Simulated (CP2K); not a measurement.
# PM6 run of CH5FOSi (SMILES C[SiH](O)F)

Aim: the energy change on altering one bond length of CH5FOSi at PM6, from 2 runs. 

The results are computed with CP2K 2026.2.

4 further runs of the same task are left out: 2 that didn't finish, 2 set aside as unsound or not needed. Runs told in other sessions of the task aren't counted.

## 1. Starting point

The species is CH5FOSi (9 atoms), meant as a singlet with charge 0. SMILES: `C[SiH](O)F`. The shape is that of a PBE0-D4/def2-TZVP optimisation. This is one conformer, not always the lowest.

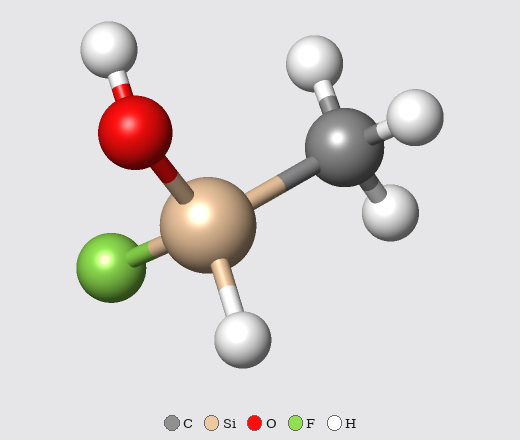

Viewed from a chosen angle; carbon grey, silicon light orange, oxygen red, fluorine green, hydrogen white.

## 2. A single-point energy at PM6

Input file job.inp:

```
&GLOBAL
   PROJECT_NAME job
   RUN_TYPE ENERGY
   PRINT_LEVEL MEDIUM
&END GLOBAL

&FORCE_EVAL
   METHOD Quickstep
   &DFT
      # Quickstep
      &QS
         METHOD PM6
         EPS_DEFAULT 1.0E-10
         &SE
            &COULOMB
               CUTOFF [angstrom] 50
               RC_RANGE [angstrom] 0
            &END COULOMB
            &EXCHANGE
               CUTOFF [angstrom] 50
               RC_RANGE [angstrom] 0
            &END EXCHANGE
         &END SE
      &END QS
      # no periodic images
      &POISSON
         PERIODIC NONE
         POISSON_SOLVER ANALYTIC
      &END POISSON
      # SCF settings
      &SCF
         SCF_GUESS ATOMIC
         EPS_SCF 1.0E-06
         MAX_SCF 80
         ADDED_MOS 4
         &DIAGONALIZATION
            ALGORITHM STANDARD
         &END DIAGONALIZATION
         &MIXING
            METHOD DIRECT_P_MIXING
            ALPHA 0.4
         &END MIXING
      &END SCF
      &PRINT
         &MOMENTS
            PERIODIC F
            REFERENCE COM
            MAX_MOMENT 1
         &END MOMENTS
         &MO ON
            ENERGIES T
            OCCUPATION_NUMBERS T
            NDIGITS 6
            &EACH
               QS_SCF 0
            &END EACH
            ADD_LAST NUMERIC
         &END MO
         &HIRSHFELD OFF
         &END HIRSHFELD
      &END PRINT
   &END DFT
   # structure
   &SUBSYS
      # box in angstrom
      &CELL
         ABC 13.5 12.6 12.8
         PERIODIC NONE
      &END CELL
      &COORD
         C     -1.059200     0.382700     0.202100
         Si     0.598700    -0.059400    -0.491700
         O      1.699800    -0.426000     0.658800
         F      0.386100    -1.319200    -1.457200
         H     -1.759300     0.624200    -0.601500
         H     -0.982100     1.251700     0.860100
         H     -1.484000    -0.445000     0.776700
         H      1.214000     1.018000    -1.292600
         H      1.474600    -1.073100     1.328200
      &END COORD
      &TOPOLOGY
         &CENTER_COORDINATES
         &END CENTER_COORDINATES
      &END TOPOLOGY
   &END SUBSYS
&END FORCE_EVAL
```

Started as:

```console
$ OMP_NUM_THREADS=1 cp2k.psmp -i job.inp > job.out 2>&1
```

Standard output, shortened:

```text
CP2K| version string:                                       CP2K version 2026.2
[...]
 GLOBAL| Method name                                                        CP2K
[...]
 GLOBAL| Run type                                                         ENERGY
[...]
                             - Atoms:                                          9
[...]
                             - Spherical basis functions:                     26
[...]
 Number of electrons:                                                         26
[...]
     1 P_Mix/Diag. 0.40E+00    0.0     0.68177409       -32.1694841661 -3.22E+01
[...]
    16 DIIS/Diag.  0.14E-06    0.0     0.00000042       -37.8465529300 -5.24E-12
  *** SCF run converged in    16 steps ***
  Core-core repulsion energy [eV]:                           1498.10068542066301
  Core Hamiltonian energy [eV]:                             -1727.02157735080118
  Two-electron integral energy [eV]:                        -1601.87237499033745
  Electronic energy [eV]:                                   -2527.95776484596990
  Total energy [eV]:                                        -1029.85707942530689
  Atomic reference energy [eV]:                              1021.95881781675644
  Heat of formation [kcal/mol]:                              -182.13825404360992
[...]
 SE_DIPOLE| Moment [Debye]          1.28575319      -0.19081802      -2.03239110
 SE_DIPOLE| Derivative [a.u.]       0.00000000       0.00000000       0.00000000
 ENERGY| Total FORCE_EVAL ( QS ) energy [hartree]            -37.846552929985357
[...]
```

It took 0.35 s on 1 thread of Arm Neoverse V1, shared host; peak memory 0.14 GiB.

## 3. The distorted shape at the same level

Input file run.inp:

```
&FORCE_EVAL
  METHOD QUICKSTEP
  &DFT
    &QS
      METHOD PM6
      EPS_DEFAULT 1.0E-10
      &SE
        &COULOMB
          CUTOFF [angstrom] 50
          RC_RANGE [angstrom] 0
        &END
        &EXCHANGE
          CUTOFF [angstrom] 50
          RC_RANGE [angstrom] 0
        &END
      &END
    &END
    &POISSON
      PERIODIC NONE
      POISSON_SOLVER ANALYTIC
    &END
    &SCF
      SCF_GUESS ATOMIC
      EPS_SCF 1.0E-06
      MAX_SCF 80
      ADDED_MOS 4
      &DIAGONALIZATION
        ALGORITHM STANDARD
      &END
      &MIXING
        METHOD DIRECT_P_MIXING
        ALPHA 0.4
      &END
    &END
    &PRINT
      &MOMENTS
        PERIODIC F
        REFERENCE COM
        MAX_MOMENT 1
      &END
      &MO ON
        ENERGIES T
        OCCUPATION_NUMBERS T
        NDIGITS 6
        &EACH
          QS_SCF 0
        &END
        ADD_LAST NUMERIC
      &END
      &HIRSHFELD OFF
      &END
    &END
  &END
  &SUBSYS
    &CELL
      ABC 13.8 12.6 13.1
      PERIODIC NONE
    &END
    &COORD
      C     -1.389528     0.492679    -0.143048
      Si     0.268372     0.050579    -0.836848
      O      1.699800    -0.426000     0.658800
      F      0.055772    -1.209221    -1.802348
      H     -2.089628     0.734179    -0.946648
      H     -1.312428     1.361679     0.514952
      H     -1.814328    -0.335021     0.431552
      H      0.883672     1.127979    -1.637748
      H      1.474600    -1.073100     1.328200
    &END
    &TOPOLOGY
      &CENTER_COORDINATES
      &END
    &END
  &END
&END

&GLOBAL
  PROJECT_NAME run
  RUN_TYPE ENERGY
  PRINT_LEVEL MEDIUM
&END
```

Started as:

```console
$ OMP_NUM_THREADS=1 cp2k.psmp run.inp > run.out
```

Standard output, shortened:

```text
CP2K| version string:                                       CP2K version 2026.2
[...]
 GLOBAL| Method name                                                        CP2K
[...]
 GLOBAL| Run type                                                         ENERGY
[...]
                             - Atoms:                                          9
[...]
                             - Spherical basis functions:                     26
[...]
 Number of electrons:                                                         26
[...]
     1 P_Mix/Diag. 0.40E+00    0.0     0.71883254       -32.4194008640 -3.24E+01
[...]
    16 DIIS/Diag.  0.10E-06    0.0     0.00000022       -37.7818166822 -1.51E-12
  *** SCF run converged in    16 steps ***
  Core-core repulsion energy [eV]:                           1420.14184357118688
  Core Hamiltonian energy [eV]:                             -1730.07570051231028
  Two-electron integral energy [eV]:                        -1436.32331919256171
  Electronic energy [eV]:                                   -2448.23736010859102
  Total energy [eV]:                                        -1028.09551653740391
  Atomic reference energy [eV]:                              1021.95881781675644
  Heat of formation [kcal/mol]:                              -141.51564558970225
[...]
 SE_DIPOLE| Moment [Debye]          3.19215839      -1.05121309      -0.04432126
 SE_DIPOLE| Derivative [a.u.]       0.00000000       0.00000000       0.00000000
 ENERGY| Total FORCE_EVAL ( QS ) energy [hartree]            -37.781816682200642
[...]
```

It took 0.45 s on 1 thread of Arm Neoverse V1, shared host; peak memory 0.14 GiB.

## 4. Summary of results

Level: PM6.

| quantity | value |
| --- | --- |
| first shape: total energy | -37.84655 Eh |
| first shape: dipole moment | 2.41 D |
| first shape: HOMO energy | -10.74 eV |
| first shape: LUMO energy | 0.63 eV |
| first shape: HOMO–LUMO gap | 11.37 eV |
| first shape: heat of formation | -182.1 kcal/mol |
| distorted shape: total energy | -37.78182 Eh |
| distorted shape: dipole moment | 3.36 D |
| distorted shape: HOMO energy | -10.57 eV |
| distorted shape: LUMO energy | 0.05 eV |
| distorted shape: HOMO–LUMO gap | 10.62 eV |
| distorted shape: heat of formation | -141.5 kcal/mol |
| energy change with the Si2–O3 bond stretched from 1.634 to 2.124 Å | 1.762 eV |

With the Si2–O3 bond stretched from 1.634 to 2.124 Å the energy rises by 1.76 eV (170 kJ/mol). The first shape isn't relaxed at this level, so the change isn't measured from a minimum.
